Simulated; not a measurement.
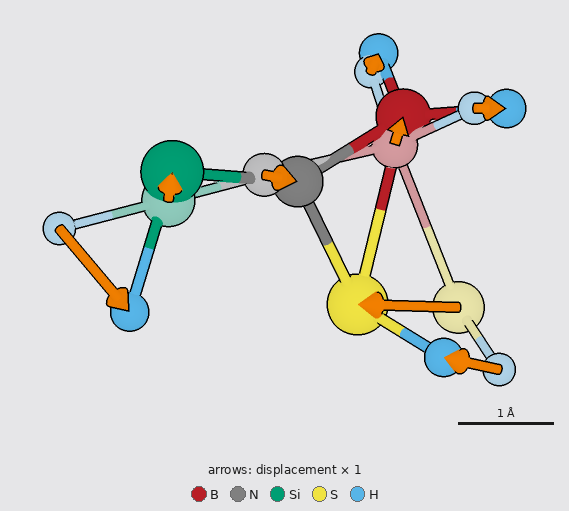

This is a relaxation of BSiNH₄S. The starting structure is drawn faded, the final one solid; orange arrows show the displacements, at their true length. The two geometries are superimposed by the best rigid fit.

The picture is a ball-and-stick view, seen at a tilt.

Method: RKS PBE-D4/def2-SVP.

The input:
```yaml
crystal:
  periodic: [false, false, false]
  atoms:
    - {symbol: B, position_ang: [0.507022, -0.301086, 0.685887]}
    - {symbol: N, position_ang: [0.134048, 0.767866, -0.581370]}
    - {symbol: Si, position_ang: [-0.156564, 1.523969, -1.530198]}
    - {symbol: S, position_ang: [-0.437420, -2.203914, 0.475327]}
    - {symbol: H, position_ang: [-0.486492, 2.388837, -2.607022]}
    - {symbol: H, position_ang: [0.191330, 0.183744, 1.679758]}
    - {symbol: H, position_ang: [1.631006, -0.544303, 0.688086]}
    - {symbol: H, position_ang: [-1.673527, -1.733858, 0.713596]}
basis:
  gaussian: {orbitals: def2-SVP}
hamiltonian: {xc: pbe, dispersion: d4}
relax: {f_tol: 0.03, max_steps: 250}
```

Run as
```bash
dft run in.yaml --threads 2 --pin off --events-out ev --progress --plain --max-ram 4352MiB
```

Describe the change and its energy.

Answer. H5 moves most after the best rigid fit: 1.37 Å. By element the largest moves are H 1.37 Å, S 1.28 Å, N 0.44 Å, Si 0.35 Å, B 0.32 Å. Near-neighbour distances that change, for instance: N2–S4 3.205 → 1.797 Å, Si3–S4 4.242 → 3.250 Å, N2–Si3 1.248 → 1.732 Å, B1–N2 1.699 → 1.490 Å. Bond angles that change, for instance: N2–Si3–H5 179.8° → 95.8°, N2–B1–S4 113.0° → 57.9°, B1–N2–Si3 178.3° → 148.3°. Among other motions, torsion angles change about B1–S4 by about 25°. After 15 accepted moves (16 points after the start) the energy has fallen by 659.0 kJ/mol. Largest force component: 33 eV/Å at the start, 0.011 eV/Å at the end. The line search rejected the trial step at point 14 of the run, counted from 0.

Timing: the run behind this (8 atoms in its input) took 44 s of wall time on 2 threads of Intel Xeon Platinum 8259CL. The host was shared, so the time is rough. The program was a development build.
